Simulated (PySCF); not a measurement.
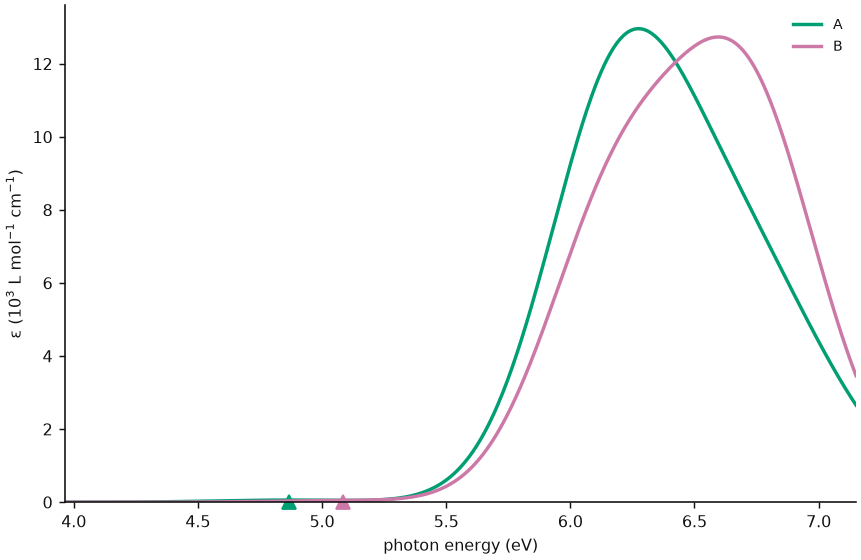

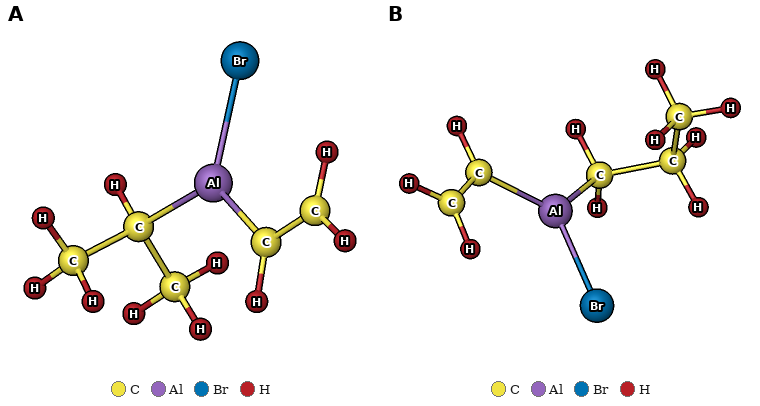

Related molecules: A is C₅H₁₀AlBr, SMILES C=[CH][Al]([Br])[CH](C)C, singlet; B is C₅H₁₀AlBr, SMILES C=[CH][Al]([Br])[CH2]CC, singlet. Vertical TDDFT absorption, CAM-B3LYP/def2-SVPD, PySCF, at a GFN2-xTB geometry (no frequency check); Gaussians of 1/e half-width 0.40 eV, triangles mark S1, and the range ends where the computed states of one molecule run out.

### How does the lowest singlet move?

A: 4.87 eV (f = 0.001, mainly HOMO → LUMO (92 %)); B: 5.08 eV (f = 0.001, mainly HOMO → LUMO (90 %)). From A to B it shifts 0.22 eV to the blue.

### And the brightest state of each within the range drawn?

A: S3 at 6.16 eV, f = 0.19; B: S2 at 6.18 eV, f = 0.18.

Limits of at least one run: core orbitals are frozen in the response; one conformer of a flexible molecule; spin-orbit coupling is left out, and with Br it can shift these levels and split any degenerate set; the tight-binding geometry is rougher than a DFT one and adds to the error.

Run times: two timed runs behind this (TDDFT CAM-B3LYP/def2-SVPD; inputs of 17 atoms) took 88 s of wall time each, on one thread of Arm Neoverse V1. The hosts were shared, so the times are rough.
